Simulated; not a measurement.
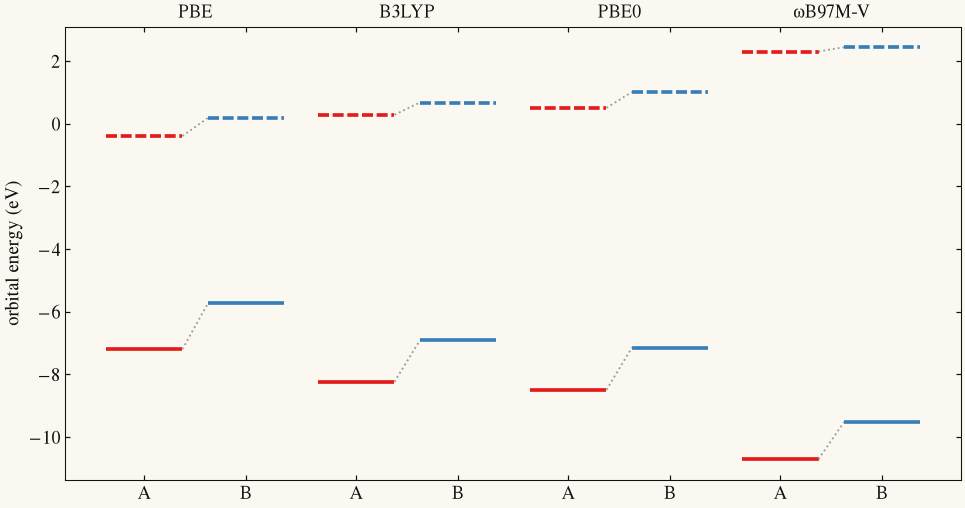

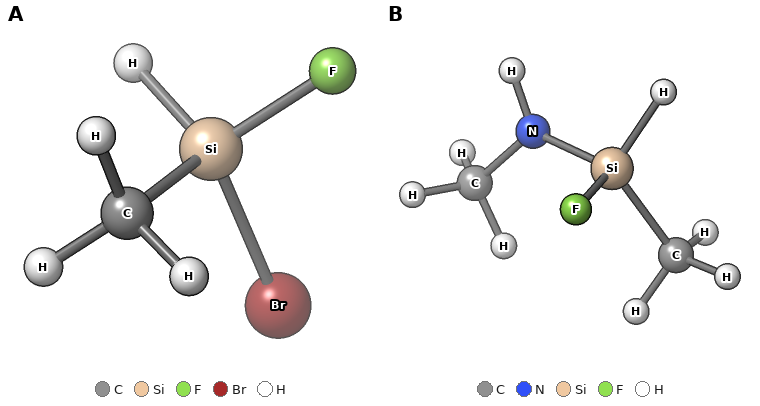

One change: A, CH₄BrFSi (SMILES C[Si@@H](F)Br), becomes B, C₂H₈FNSi (SMILES CN[Si@H](C)F). Br on Si is replaced by CH₄N (bound through N). HOMO (solid) and LUMO (dashed) computed in def2-TZVPP at PBE0-D4/def2-TZVP geometries, both minima by their frequencies, gas phase. Empty levels above zero depend strongly on the basis.

What does the change do to HOMO and LUMO?

PBE: the HOMO rises by 1.46 eV, the LUMO rises by 0.58 eV, and the separation goes from 6.80 to 5.92 eV. B3LYP: the HOMO rises by 1.33 eV, the LUMO rises by 0.39 eV, and the separation goes from 8.52 to 7.59 eV. PBE0: the HOMO rises by 1.35 eV, the LUMO rises by 0.51 eV, and the separation goes from 9.00 to 8.16 eV. ωB97M-V: the HOMO rises by 1.18 eV, the LUMO rises by 0.14 eV, and the separation goes from 13.01 to 11.97 eV.

Do the functionals agree on the effect?

They agree on the direction for both levels; the HOMO shift lies between 1.18 and 1.46 eV and the LUMO shift between 0.14 and 0.58 eV, while the separations themselves differ by up to 6.2 eV between functionals.

Known limits of this run: one conformer of each flexible molecule.
